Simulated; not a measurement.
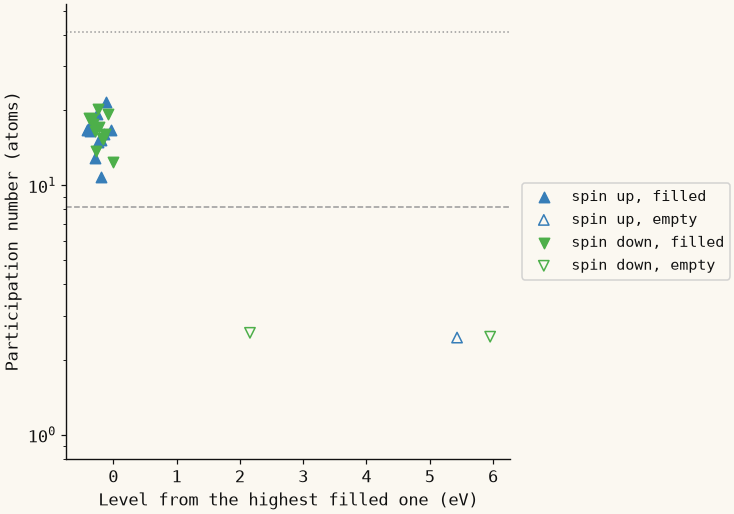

Levels near the gap of a 41-atom cell against the number of atoms over which each spreads (dotted: all atoms; dashed: a fifth of them). Host LiBaF₃ with interstitial O.

Structure: Ba₈Li₈F₂₄O (defect cell), 41 atoms in the cell, cell charge +1 e.

Method: DFT, HSE06, PAW, plane waves, one k point, (0.25, 0.25, 0.25), 420 eV cutoff, Fermi-Dirac smearing of 0.01 eV.

### Which of these levels are localised (under the dashed line)?

3 of the 28 levels shown spread over less than a fifth of the cell: 2.16 eV (spin down, empty, over about 3 atoms, mostly O), 5.43 eV (spin up, empty, over about 2 atoms, mostly O) and 5.95 eV (spin down, empty, over about 2 atoms, mostly O).

### What is the spin state?

The cell's moment is 1.0 μB.

One k point in a finite cell, so levels carry errors of tenths of an eV.

Timing: the HSE06 single point behind this (41 atoms in its input) needed 3.9 min on 8 threads of Arm Neoverse V1. The host was shared with other jobs. The program was a development build.
